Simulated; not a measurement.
# Monolayer Sb (honeycomb type, a generated structure): relaxation and tunnelling images

Aim: relax monolayer Sb (honeycomb type, a generated structure), then simulate its STM images at several biases.

Program: an electronic-structure code. Level of theory: DFT PBE+D3(BJ), scalar-relativistic, plane waves, PAW. These are calculated values, not measurements.

**1. The starting structure**

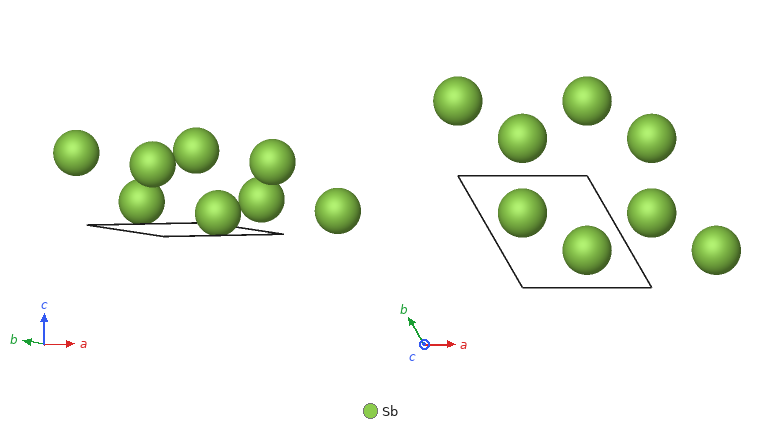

The starting structure, seen from the side (left, normal up) and from above (right) (antimony green; 2×2 surface cells, with atoms on the cell's edges repeated; the outline under the slab is one cell, and the vacuum is left out).

Coordinates:

```xyz
2
Lattice="4.0214 0.0000 0.0000 -2.0107 3.4826 0.0000 0.0000 0.0000 21.5290" Properties=species:S:1:pos:R:3 pbc="T T T"
Sb    0.0000    2.3218   11.5290
Sb    2.0107    1.1609   10.0000
```

Free-standing sheet.

**2. Relaxing the sheet and its cell in the plane**

Input file input.yaml:

```yaml
crystal:
  lattice:
    - [4.02140237, 0.0, 0.0]
    - [-2.01070118, 3.48263661, 0.0]
    - [0.0, 0.0, 21.5290000108]
  atoms:
    - { symbol: Sb, position: [0.33333333, 0.66666667, 0.5355102422] }
    - { symbol: Sb, position: [0.66666667, 0.33333333, 0.4644897578] }
basis:
  ecutwfc: 420
  fft_grid_basis: typed
kpoints:
  mp_grid: { grid: [12, 12, 1] }
hamiltonian:
  xc: pbe
  dispersion: d3bj
scf:
  occupations: { method: gaussian, width: 0.05 }
output:
  forces: true
  eigenvalues: true
  stress: true
efield:
  axis: 3
  dipole_correction: true
  ramp_width: 0.04
relax:
  adjacent_minimum: "off"
  f_tol: 0.02
  max_steps: 60
  cell: { fix: [c, alpha, beta], stress_tol: 0.05 }
```

The run is started by

```console
dft run input.yaml --threads 1 --pin off --max-ram 2211MiB --backend cpu --events-out ev --progress --plain --runs-dir out
```

Standard output:

```text
Warning: RAYON_NUM_THREADS=1 ignored (pool sized by the plan → 1); use --threads N
Engine: dft, aarch64-unknown-linux-gnu
Pseudopotentials: kind: paw
Pseudopotential: Sb, paw, valence charge 15, recommended cutoff 420 eV (normal), Sb.paw
Functional definition: PBE
  parameter kappa = 0.804
  parameter beta = 0.06672455060314922
  exchange = pbe_x(kappa = kappa, mu = beta*pi^2/3)
  correlation = pbe_c(beta = beta)
Crystal: 2 atoms, lattice volume = 301.515 Å³
Basis set: ecut = 420 eV, 5927 PW (Γ), exchange–correlation on 54×54×288 points (8 copies of the dense FFT grid, shifted against one another)
Bands: 19, of which v1, the nominal top of the filled ones, is band 15 counted from 1 (14 counted from 0)
Symmetry: 6 space group operations
k-points: 19 of 144 (time reversal used)
Non-local potential: Sb, projectors of the file, l = 0: 2, l = 1: 2, l = 2: 2, l = 3: 2
PAW form: soft (Blöchl's): semilocal exchange-correlation on the pseudo side does not see the compensation charge
PAW one-centre angular grid: Sb, 590 points (default); XC on 64 Gauss nodes
Initial density: superposition of atomic densities (neutral atoms: chi_scale 0, normalization atom), corrected by the library's trained network
Initial wavefunctions: pseudopotential atomic-orbital guess
Functional: x = pbe(κ = 0.804, μ = 0.2195149727645171), c = pbe(β = 0.06672455060314922)
SCF iter   1: F=—  HF=-12969.188846 eV  |F-HF|=—  |Δ(HF+E_count)|=         —  Δρ=7.28e-4  dr2=2.14e-3  ethr=1.77e-3  p=-0.000 e·Å  D=-2.53e-14 V/Å  ΔV_dip=0.00 eV  dr2_dipole=7.17e-11  V_vac-E_F(+/−)=4.46/4.46 eV  ⟨swp⟩=8.4  Hψ=2256  notcnv=0
efield: sawtooth ramp at fractional position 0.9800 (placed from the atoms, in the widest stretch of the axis that holds none; the zero of the levels goes with the place), width 0.0400; the density the first Hamiltonian is built on has a dipole p = -0.000 e·Å; the dipole correction subtracts the counter field D = -2.53e-14 V/Å, which shifts the + side's vacuum level by +0.00 eV against the − side's; the planar-averaged density in the ramp window peaks in size at 1.6e-6 e/Å³
preconditioner: auto → Resta (q_TF=auto, 1.857 Å⁻¹)  ε∞=1.7  [insulator: Δε(μ)=1.494 eV  Ē_g=8.252 eV  σ=0.050 eV  W_gap=1.00  n_scr=30 (ndim 8)  ℏωp=6.8 eV  f_vac=0.733  D(μ)=0.00/eV (n_scr^D=0)  ε∞_Penn≈1.7  vacuum switching on, ρ_ref=4.9e-3 e/Å³]
SCF iter   2: F=—  HF=-12969.189794 eV  |F-HF|=—  |Δ(HF+E_count)|=   9.48e-4  Δρ=5.13e-4  dr2=1.24e-3  ethr=7.13e-6  p=0.000 e·Å  D=3.53e-6 V/Å  ΔV_dip=-0.00 eV  dr2_dipole=1.18e-9  V_vac-E_F(+/−)=4.40/4.40 eV  ⟨swp⟩=2.5  Hψ=880  notcnv=0
SCF iter   3: F=—  HF=-12969.190504 eV  |F-HF|=—  |Δ(HF+E_count)|=   7.10e-4  Δρ=1.75e-4  dr2=9.97e-5  ethr=4.13e-6  p=0.000 e·Å  D=2.00e-5 V/Å  ΔV_dip=-0.00 eV  dr2_dipole=2.62e-8  V_vac-E_F(+/−)=4.36/4.36 eV  ⟨swp⟩=3.0  Hψ=698  notcnv=0
SCF iter   4: F=—  HF=-12969.190690 eV  |F-HF|=—  |Δ(HF+E_count)|=   1.86e-4  Δρ=8.21e-5  dr2=1.68e-5  ethr=3.32e-7  p=-0.000 e·Å  D=-7.53e-5 V/Å  ΔV_dip=0.00 eV  dr2_dipole=3.24e-7  V_vac-E_F(+/−)=4.36/4.35 eV  ⟨swp⟩=2.6  Hψ=682  notcnv=0
SCF iter   5: F=—  HF=-12969.190687 eV  |F-HF|=—  |Δ(HF+E_count)|=   2.37e-6  Δρ=4.80e-5  dr2=1.70e-5  ethr=5.59e-8  p=0.000 e·Å  D=1.76e-4 V/Å  ΔV_dip=-0.00 eV  dr2_dipole=1.92e-6  V_vac-E_F(+/−)=4.35/4.35 eV  ⟨swp⟩=2.0  Hψ=646  notcnv=0
SCF iter   6: F=—  HF=-12969.190684 eV  |F-HF|=—  |Δ(HF+E_count)|=   2.83e-6  Δρ=3.19e-5  dr2=5.62e-6  ethr=5.59e-8  p=-0.000 e·Å  D=-8.19e-5 V/Å  ΔV_dip=0.00 eV  dr2_dipole=3.95e-7  V_vac-E_F(+/−)=4.35/4.35 eV  ⟨swp⟩=1.7  Hψ=385  notcnv=0
iter 7 did not close the SCF: its close was put off until two iterations running show no level that it waits for move by more than its bar (scf_convergence_deferred on its scf_iter line)
SCF iter   7: F=-12969.190684 eV  HF=-12969.190684 eV  |F-HF|=3.47e-8  |Δ(HF+E_count)|=   1.22e-7  Δρ=3.38e-6  dr2=4.49e-8  ethr=3.33e-10  p=0.000 e·Å  D=1.91e-6 V/Å  ΔV_dip=-0.00 eV  dr2_dipole=3.75e-10  V_vac-E_F(+/−)=4.35/4.35 eV  ⟨swp⟩=7.7  Hψ=2192  notcnv=0
SCF iter   8: F=-12969.190684 eV  HF=-12969.190684 eV  |F-HF|=1.40e-9  |Δ(HF+E_count)|=   4.32e-8  Δρ=7.50e-7  dr2=2.57e-9  ethr=1.50e-10  p=0.000 e·Å  D=2.30e-7 V/Å  ΔV_dip=-0.00 eV  dr2_dipole=1.16e-11  V_vac-E_F(+/−)=4.35/4.35 eV  ⟨swp⟩=3.1  Hψ=1286  notcnv=0
SCF 1 converged in 8 iterations: F = -12969.190684 eV  dr2 = 2.57e-9
relax step   1: F+E_penalty+E_count = -12969.19068433 eV  Δ(F+E_penalty+E_count) = +0.000e0 eV  max|allowed force component| = 1.399e0 eV/Å  Δτ_max = 0.0000 Å  P = +0.945 GPa  Ω = 301.515 Å³  fix = [c, alpha, beta]  reactions: c +1.135 GPa  (8 SCF iters, dr2 threshold 1.00e-7 eV, accepted)
[... 15 lines left out ...]
relax step   2: F+E_penalty+E_count = -12969.00631489 eV  Δ(F+E_penalty+E_count) = +1.844e-1 eV  max|allowed force component| = 1.981e0 eV/Å  Δτ_max = 0.1977 Å  P = -1.008 GPa  Ω = 302.547 Å³  energy of the carried Pulay correction = -4.397e-5 eV  fix = [c, alpha, beta]  (7 SCF iters, dr2 threshold 2.00e-7 eV, rejected (line search))
[... 16 lines left out ...]
relax step   3: F+E_penalty+E_count = -12969.28690210 eV  Δ(F+E_penalty+E_count) = -9.622e-2 eV  max|allowed force component| = 2.396e-1 eV/Å  Δτ_max = 0.0762 Å  P = -0.096 GPa  Ω = 306.714 Å³  energy of the carried Pulay correction = -2.202e-4 eV  fix = [c, alpha, beta]  reactions: c -0.211 GPa  (10 SCF iters, accepted)
[... 11 lines left out ...]
relax step   4: F+E_penalty+E_count = -12969.29022029 eV  Δ(F+E_penalty+E_count) = -3.318e-3 eV  max|allowed force component| = 2.276e-2 eV/Å  Δτ_max = 0.0130 Å  P = +0.004 GPa  Ω = 307.584 Å³  energy of the carried Pulay correction = -2.567e-4 eV  fix = [c, alpha, beta]  reactions: c -0.020 GPa  (5 SCF iters, dr2 threshold 2.00e-7 eV, accepted)
[... 10 lines left out ...]
relax step   5: F+E_penalty+E_count = -12969.29028331 eV  Δ(F+E_penalty+E_count) = -6.302e-5 eV  max|allowed force component| = 2.254e-3 eV/Å  Δτ_max = 0.0020 Å  P = +0.008 GPa  Ω = 308.094 Å³  energy of the carried Pulay correction = -2.780e-4 eV  fix = [c, alpha, beta]  reactions: c +0.001 GPa  (5 SCF iters, dr2 threshold 3.24e-8 eV, accepted)
[... 13 lines left out ...]
relax step   6: F+E_penalty+E_count = -12969.29054353 eV  Δ(F+E_penalty+E_count) = -2.602e-4 eV  max|allowed force component| = 2.171e-3 eV/Å  Δτ_max = 0.0000 Å  P = +0.007 GPa  Ω = 308.094 Å³  fix = [c, alpha, beta]  reactions: c +0.001 GPa  stress off target by 9.64e-3 GPa on what of the cell is left free  SCF on the basis re-selected at this cell (its energy is not comparable with the rows above)  (6 SCF iters)
basis re-selected at this cell: Δ(F+E_penalty+E_count) = -2.602e-4 eV, ΔP = -0.001 GPa vs the last step (what re-selecting the basis moved, of the pressure what is left beyond the Pulay correction that the steps carried, after the strain that the cell walked since its last selection, with what the two solves' SCF thresholds leave and, on support functions, any second-order correction that the steps lacked; it is no measure of the basis error at this ecutwfc). The dense FFT grid was sized anew with the basis: this SCF ran on 30×30×144 points, the steps before it on 27×27×144, so part of this shift can come from that change (see relax.cell in the input reference). This SCF's stress stands 9.64e-3 GPa from its target on what of the cell is left free (relax.cell.stress_tol is 5.00e-2 GPa) and its largest allowed force component is 2.17e-3 eV/Å (relax.f_tol is 2.00e-2 eV/Å): within both
SCF converged after 6 iterations
Free energy (F): -12969.290544 eV
Harris-Foulkes:  -12969.290544 eV  (|F-HF|=8.73e-11)
Internal energy: -12969.290544 eV  (E = F + TS)
E sigma→0 (E₀):  -12969.290544 eV
Fermi energy:    -1.322682 eV
Dipole field:    D = 0.000001 V/Å  (p = 0.000001 e·Å, saw-weighted, corrected)
Work function:   Φ+ = 4.1035 eV   Φ− = 4.1035 eV
Levels:          The Fermi level and band energies are counted from a zero that moves with the ramp; work functions are not
--- Per-component energies (eV) ---
  E_band       = -674.065596
  E_kinetic    = 412.986322
  E_local      = -17865.042966  (includes V_loc(G=0)·N_el)
  E_nonlocal   = 724.326636
  E_hartree    = 8616.735316
  E_xc         = -275.943399
  E_vxc        = -191.080520  (∫ρ·V_xc dr)
  E_paw        = -9150.591661  (= ΣΔE_a)
  E_vpaw       = -988.725707  (= ΣTr[D̂ρ^β])
  E_aug_tail   = -0.000003  (compensation charges beyond the density's cutoff)
  E_efield     = 0.000000  (sawtooth field / dipole correction)
  E_vefield    = 0.000000  (∫n·V_field dr)
  E_ewald      = 4568.713663
  E_disp       = -0.474451  (pairwise vdW)
  E_smearing   = -0.000000  (= −TS)
  E_closure    = 0.000000  (closes the sum)
  Σ components = -12969.290544   (vs F -12969.290544, Δ=0.00e0)
--- Forces (eV/Å), atoms counted from 1 ---
  atom   1  Sb    -0.00000000     0.00000000     0.00217112
  atom   2  Sb    -0.00000000    -0.00000000    -0.00217127
  max |Σ_I F_I| component: 1.49e-7 eV/Å
--- Stress (GPa, compression-positive) ---
        0.009644       0.000000       0.000000
        0.000000       0.009644      -0.000000
        0.000000      -0.000000       0.000556
  P = ⅓ Tr σ = 0.0066 GPa (0.066 kbar)
--- Band table (eV; the first three rows and the last of 19) ---
  k-point 0: bands = ["-30.5875", "-30.5875", "-30.5113", "-30.5113", "-30.4674", "-30.3995", "-30.3995", "-30.3610", "-30.3155", "-30.3155", "-13.4146", "-8.4020", "-2.7319", "-1.9068", "-1.9068", "-0.2388", "0.8773", "0.8773", "2.2464"]
  k-point 1: bands = ["-30.5870", "-30.5838", "-30.5109", "-30.5090", "-30.4663", "-30.4011", "-30.3997", "-30.3620", "-30.3199", "-30.3157", "-13.3378", "-8.3915", "-2.6958", "-2.6558", "-2.0860", "0.2258", "0.7994", "1.0450", "2.3572"]
  k-point 2: bands = ["-30.5855", "-30.5731", "-30.5097", "-30.5022", "-30.4628", "-30.4058", "-30.4004", "-30.3648", "-30.3324", "-30.3163", "-13.1098", "-8.3936", "-3.7809", "-2.6172", "-2.4813", "-0.1667", "1.3614", "1.4107", "2.6103"]
  k-point 18: bands = ["-30.5790", "-30.4807", "-30.4807", "-30.4807", "-30.4445", "-30.4445", "-30.4254", "-30.3914", "-30.3914", "-30.3229", "-10.4980", "-10.4980", "-5.5982", "-3.8697", "-3.8697", "-0.5955", "1.5801", "1.5801", "4.6173"]
--- Relaxed structure (5 steps of the walk, 4 accepted, 1 SCFs on fresh bases) ---
  F+E_penalty+E_count = -12969.29054353 eV   max|allowed force component| = 2.171e-3 eV/Å   (the final SCF, on the basis selected at the relaxed cell)
  cell:  # Å, volume = 308.0940 Å³
    - [4.065035919393604, -2.9180734595685225e-9, 6.291310261302325e-83]
    - [-2.0325179571696763, 3.520424374950129, -1.1452950717461213e-82]
    - [3.368119031564569e-82, -5.135412816728795e-82, 21.5290000108]
  atoms:
    - { symbol: Sb, position: [0.3333333333333334, 0.6666666666666667, 0.5383537666055602] }
    - { symbol: Sb, position: [0.6666666666666667, 0.3333333333333333, 0.46164623339444] }
```

Run time: 54 s. Hardware: 1 thread of Arm Neoverse V2, shared host; peak memory 0.46 GiB.

The steps of the relaxation:

| step | E - E(step 1) (eV/cell) | largest force component (eV/Å) |
| --- | --- | --- |
| 1 | 0.0000 | 1.3988 |
| 2 | 0.1844 | 1.9805 |
| 3 | -0.0962 | 0.2396 |
| 4 | -0.0995 | 0.0228 |
| 5 | -0.0996 | 0.0023 |
| 6 | -0.0999 | 0.0022 |

Step 1 is the start. Step 6 repeats the geometry before it on a plane-wave basis chosen anew for that cell, so its energy need not be comparable with the rows above. Step 2 was tried and not accepted.

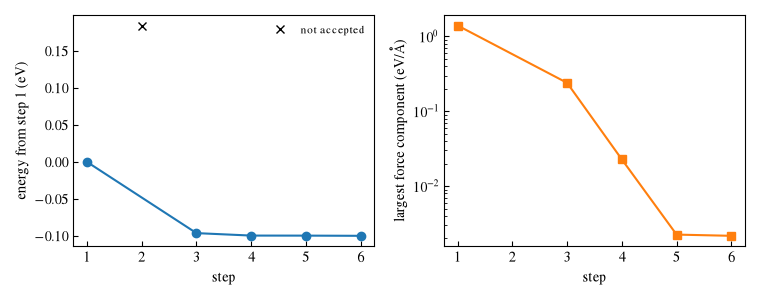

Energy and largest force along the relaxation.

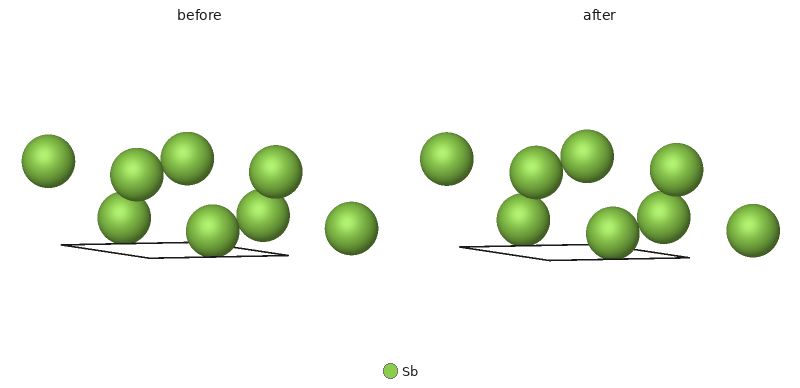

Before and after, at one scale. The change is too small to see at this scale.

|  | before | after | change |
| --- | --- | --- | --- |
| a (Å) | 4.021 | 4.065 | +1.1 % |
| b (Å) | 4.021 | 4.065 | +1.1 % |
| γ (°) | 120.00 | 120.00 | +0.0 % |
| thickness between outer atoms (Å) | 1.529 | 1.651 | +8.0 % |

A dipole layer in the vacuum cancels the field that periodic copies would set up if the slab's two faces differ.

Read from this run: gap on the mesh 1.17 eV.

**3. The cell for the images**

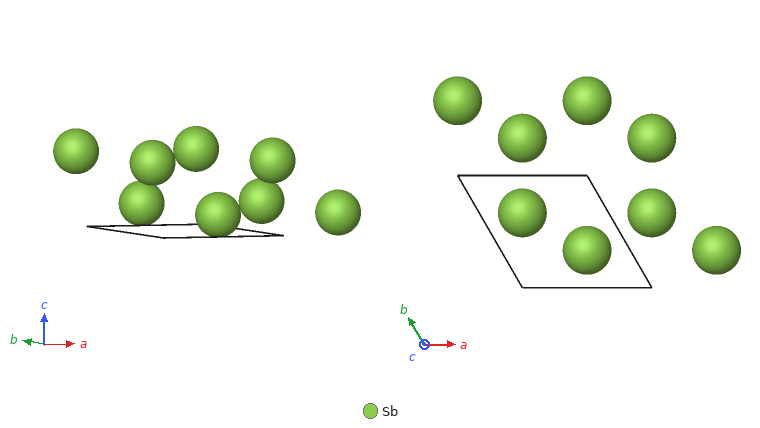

Clean surface before relaxation, seen from the side (left, normal up) and from above (right); antimony green. 2×2 surface cells are drawn, with atoms on the cell's edges repeated; the outline under the slab is one cell, and the vacuum is left out.

[end of part 1 of 3]
